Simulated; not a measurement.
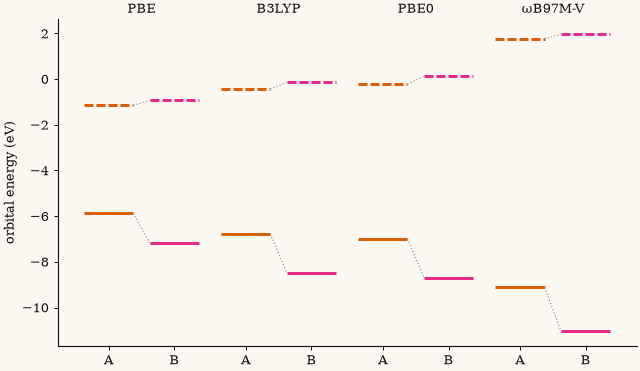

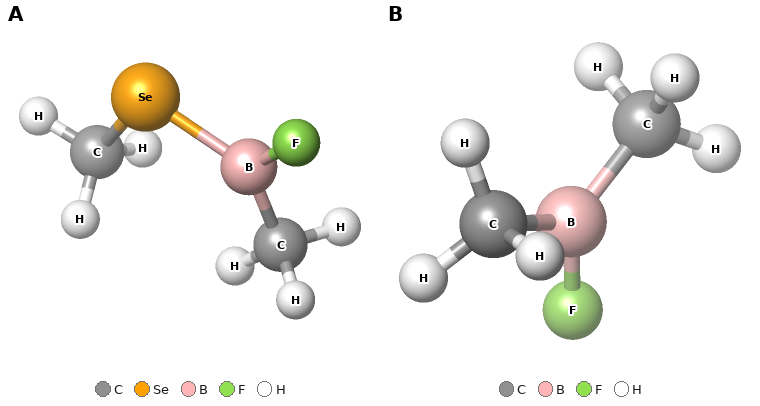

One change: A, C₂H₆BFSe (SMILES C[Se]B(C)F), becomes B, C₂H₆BF (SMILES CB(C)F). CH₃Se (bound through Se) on B is replaced by CH₃. HOMO (solid) and LUMO (dashed) computed in def2-TZVPP at PBE0-D4/def2-TZVP geometries, both minima by their frequencies, gas phase. Empty levels above zero depend strongly on the basis.

**What does the change do to HOMO and LUMO?**

PBE: the HOMO falls by 1.30 eV, the LUMO rises by 0.22 eV, and the separation goes from 4.72 to 6.23 eV. B3LYP: the HOMO falls by 1.73 eV, the LUMO rises by 0.29 eV, and the separation goes from 6.33 to 8.35 eV. PBE0: the HOMO falls by 1.71 eV, the LUMO rises by 0.35 eV, and the separation goes from 6.76 to 8.82 eV. ωB97M-V: the HOMO falls by 1.91 eV, the LUMO rises by 0.20 eV, and the separation goes from 10.89 to 13.01 eV.

**Do the functionals agree on the effect?**

They agree on the direction for both levels; the HOMO shift lies between −1.91 and −1.30 eV and the LUMO shift between 0.20 and 0.35 eV, while the separations themselves differ by up to 6.8 eV between functionals.

Known limits of this run: one conformer of each flexible molecule.
